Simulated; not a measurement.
```sh
dft run in.yaml --threads 2 --pin off --events-out ev --progress --plain --max-ram 32768MiB --backend cuda --devices 0, --max-vram 18GiB
```

```yaml
crystal:
  periodic: [false, false, false]
  atoms:
    - {symbol: C, position_ang: [-0.415410, 1.101377, 0.035439]}
    - {symbol: C, position_ang: [-0.064630, -0.289595, 0.566962]}
    - {symbol: Mg, position_ang: [0.850932, -1.598897, -0.776079]}
    - {symbol: F, position_ang: [1.623856, -2.707813, -1.904392]}
    - {symbol: H, position_ang: [-1.107994, 1.056679, -0.810269]}
    - {symbol: H, position_ang: [-0.891456, 1.728534, 0.798356]}
    - {symbol: H, position_ang: [0.468542, 1.645343, -0.310430]}
    - {symbol: H, position_ang: [0.593684, -0.199079, 1.439620]}
    - {symbol: H, position_ang: [-0.969126, -0.782748, 0.943493]}
basis:
  gaussian: {orbitals: "def2-QZVPP.json"}
total_charge: 1
magnetization: {spin_polarized: true, initial_magnetization: 1}
correlation: {method: mp2}
scf: {omitted_lower_state_checks: [cluster_reference]}
```

Geometry: the geometry of the neutral molecule.

What structure does this define?

The species is C₂H₅FMg⁺. It is an open-shell species. Coordination: 2 C tetrahedral; 1 Mg linear.

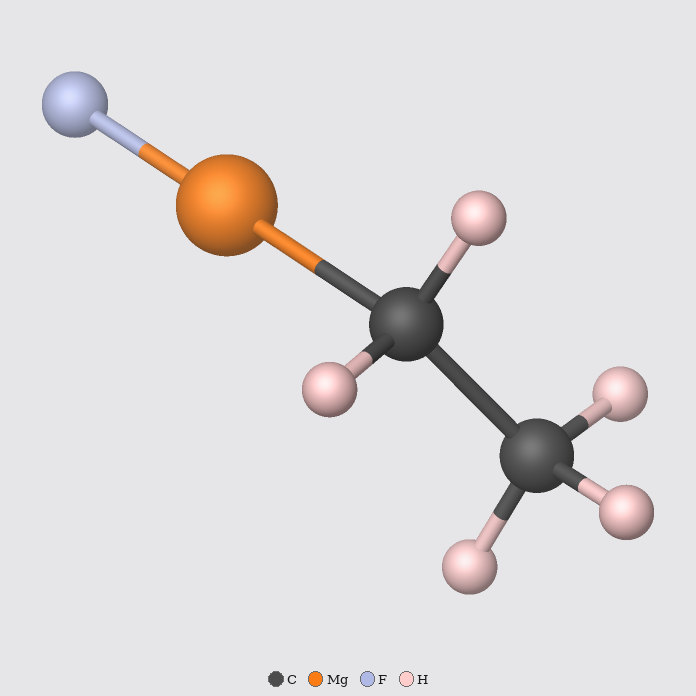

Run time: the MP2/def2-QZVPP run behind this (9 atoms in its input) took 8.5 s (wall time) on one NVIDIA H100 GPU, with 2 threads (processor not recorded). The GPU was shared, so the time is rough. The program was a development build.
